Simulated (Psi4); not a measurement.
# F3Si (trifluorosilyl): UHF/6-31G(d) (spherical functions, ints tolerance 1e-06, sweep point 3)

Aim: the vertical ionisation energy of F3Si (trifluorosilyl) at UHF/6-31G* (spherical functions, ints tolerance 1e-06, sweep point 3), from 2 runs. 

The results are computed with Psi4 1.11.

### 1 The structure to begin with

The species is F3Si (4 atoms), typed as a doublet with charge 0. As SMILES, `F[Si](F)F`. The shape is that of a PBE0-D4/def2-TZVP optimisation.

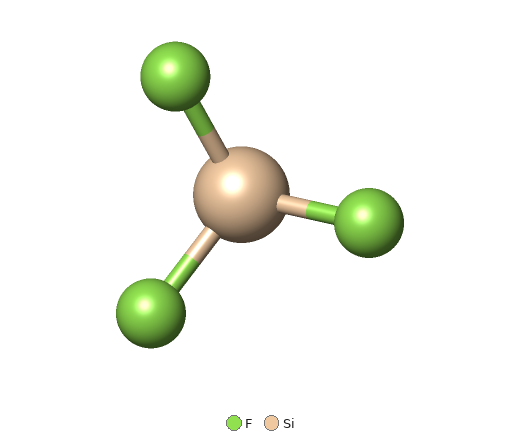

The structure, seen from a chosen angle (fluorine green, silicon light orange).

### 2 A single-point energy at UHF/6-31G(d) (spherical functions, ints tolerance 1e-06, sweep point 3)

File job.in:

```
memory 1600 MB

molecule molecule1 {
  0 2
  F      1.48315155    -0.95816673     2.17639758
  Si    -0.53432006     0.40262505     0.44272504
  F     -1.87887910    -1.68610813    -1.21762613
  F      0.93004761     2.24164982    -1.40149648
  units au
  symmetry c1
}

set basis 6-31G*
set reference uhf
set puream true
set scf_type direct
set ints_tolerance 1e-06
set maxiter 100

result, w = energy("hf", return_wfn=True)
```

Command:

```
$ psi4 job.in job.out -n 1
```

job.out:

```text
Psi4 1.11 release

   => Loading Basis Set <=

    Name: 6-31G*
    Role: ORBITAL
    Keyword: BASIS

         ---------------------------------------------------------
                                   SCF
                              UHF Reference
                        1 Threads,   1525 MiB Core
         ---------------------------------------------------------

  ==> Geometry <==

    Molecular point group: c1
    Full point group: C1

    Geometry (in Bohr), charge = 0, multiplicity = 2:

[... 96 lines left out ...]
   @DF-UHF iter   1:  -587.29046908004716   -9.36132e-01   7.82356e-03 ADIIS/DIIS
[... 3 lines left out ...]
   @DF-UHF iter   5:  -587.37466048826741   -3.52273e-05   2.37807e-05 DIIS
[... 4 lines left out ...]
  DF guess converged.
[... 14 lines left out ...]
   @UHF iter  12:  -587.37505911694439   -6.02699e-09   3.87384e-07 DIIS
[... 6 lines left out ...]
   @S^2 Observed:                7.519929310E-01
[... 50 lines left out ...]
  @UHF Final Energy:  -587.37505911694439
[... 6 lines left out ...]
    Total Energy =                       -587.3750591169443851
[... 10 lines left out ...]
Computation Completed

Properties will be evaluated at   0.000000,   0.000000,   0.000000 [a0]

Properties computed using the SCF density matrix

 Multipole Moments:

 ------------------------------------------------------------------------------------
     Multipole            Electronic (a.u.)      Nuclear  (a.u.)        Total (a.u.)
 ------------------------------------------------------------------------------------

 L = 1.  Multiply by 2.5417464519 to convert [e a0] to [Debye]
 Dipole X            :         -0.0987211           -0.3567990           -0.4555201
 Dipole Y            :          0.0741929            0.2688580            0.3430509
 Dipole Z            :          0.0816571            0.2956353            0.3772924
 Magnitude           :                                                    0.6837632

 ------------------------------------------------------------------------------------

	total time  =          2 seconds =       0.03 minutes

    Psi4 run time: 0:00:02.21
```

Wall time 3.6 s (1 thread of Intel Xeon Platinum 8488C (Sapphire Rapids), shared host); peak memory 0.2 GiB.

### 3 The singlet cation at the same level

File input.in:

```
memory 1600 MB

molecule {
  1 1
  F      1.48315155    -0.95816673     2.17639758
  Si    -0.53432006     0.40262505     0.44272504
  F     -1.87887910    -1.68610813    -1.21762613
  F      0.93004761     2.24164982    -1.40149648
  units au
  symmetry c1
}

set basis 6-31G*
set puream true
set scf_type direct
set ints_tolerance 1e-06
set maxiter 60

e, wfn = energy("hf", return_wfn=True)
print_variables()
```

Command:

```
$ psi4 -n 1 input.in input.out
```

input.out:

```text
Psi4 1.11 release

   => Loading Basis Set <=

    Name: 6-31G*
    Role: ORBITAL
    Keyword: BASIS

         ---------------------------------------------------------
                                   SCF
                              RHF Reference
                        1 Threads,   1525 MiB Core
         ---------------------------------------------------------

  ==> Geometry <==

    Molecular point group: c1
    Full point group: C1

    Geometry (in Bohr), charge = 1, multiplicity = 1:

[... 95 lines left out ...]
   @DF-RHF iter SAD:  -586.35433715848831   -5.86354e+02   0.00000e+00
[... 3 lines left out ...]
   @DF-RHF iter   4:  -586.98276070483530   -8.65679e-04   1.75604e-04 ADIIS/DIIS
[... 4 lines left out ...]
  DF guess converged.
[... 14 lines left out ...]
   @RHF iter  11:  -586.98331517083568   -1.16125e-08   5.23418e-07 DIIS
[... 36 lines left out ...]
    Nuclear Repulsion Energy =            176.7984513458987976
[... 17 lines left out ...]
 Dipole X            :         -0.9861363           -0.3567990           -1.3429353
[... 23 lines left out ...]
  "SCF TOTAL ENERGY"         =>    -586.983315170836
[... 2 lines left out ...]
  Array Variable Map:
  ----------------------------------------------------------------------------
  "CURRENT DIPOLE"           =>      -1.342935291492 ... 1.112687011727 1 by 3
  "SCF DIPOLE"               =>      -1.342935291492 ... 1.112687011727 1 by 3
  "SCF TOTAL ENERGIES"       =>    -586.983314403528 ... -586.983315170836 1 by 4

    Psi4 run time: 0:00:02.03
```

Wall time 3.6 s (1 thread of Intel Xeon Platinum 8488C (Sapphire Rapids), shared host); peak memory 0.19 GiB.

### 4 What came out

Level: UHF/6-31G* (spherical functions, ints tolerance 1e-06, sweep point 3).

```
                                          quantity          value
                        doublet F3Si: total energy  -587.37506 Eh
                       doublet F3Si: dipole moment         1.74 D
  doublet F3Si: HOMO energy (highest over α and β)      -11.38 eV
   doublet F3Si: LUMO energy (lowest over α and β)        0.75 eV
                                doublet F3Si: ⟨S²⟩          0.752
                      singlet cation: total energy  -586.98332 Eh
                       singlet cation: HOMO energy      -25.20 eV
                       singlet cation: LUMO energy       -9.88 eV
                     singlet cation: HOMO–LUMO gap       15.32 eV
vertical ionisation energy (to the singlet cation)      10.660 eV
```

The vertical ionisation energy comes to 10.66 eV (246 kcal/mol). The negative HOMO energy of the first species, 11.38 eV, lies 0.72 eV above that difference.
